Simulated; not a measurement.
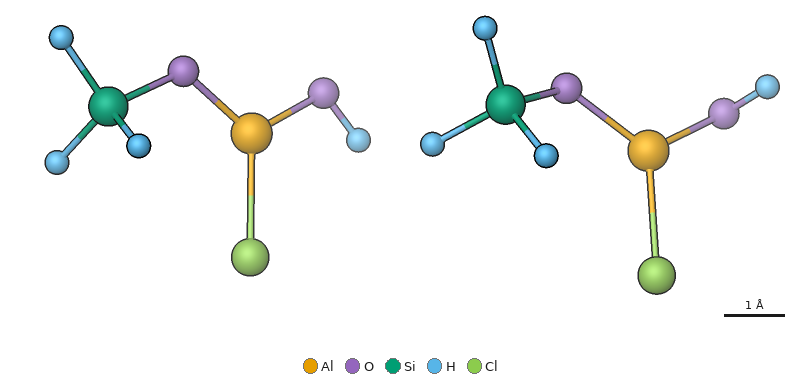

Two geometries of AlSiH4O2Cl, drawn at one scale. One is the start of a relaxation, the other its converged end. A ball-and-stick model, seen at a tilt.

Theory: RKS r2SCAN/STO-3G. Settings: no spin polarisation; force threshold 0.02 eV/Å; at most 40 steps.

Which of the two is the end point?

The left one is the relaxed one. The run prepares the start of a later molecular dynamics calculation, from a guessed geometry. Over 12 geometry steps the energy falls by 20.1 kcal/mol. The largest force component goes from 3.2 to 0.016 eV/Å. An H atom moves most after the best rigid fit: 1.05 Å. By element the largest moves are H 1.05 Å, O 0.54 Å, Cl 0.40 Å, Al 0.35 Å, Si 0.07 Å. Some distances before and after: Al–Cl 2.230 → 2.095 Å, Al–O 1.780 → 1.672 Å, Al–O 1.780 → 1.693 Å, O–Si 1.680 → 1.698 Å. Bond angles that change, for instance: Al–O–H 109.5° → 105.3°, Al–O–Si 125.0° → 120.9°, O–Si–H 109.5° → 106.6°. Among other motions, groups turn about Al–O by about 90°, O–Si by about 35°.

Limits of the set-up: STO-3G is a minimal basis, so the numbers are rough.

Time and hardware: the r2SCAN/STO-3G relaxation behind this (9 atoms in its input) took 54 s of wall time on one thread of Arm Neoverse V2, with a peak memory of 0.16 GiB. The host was shared with other jobs. The program was a development build.
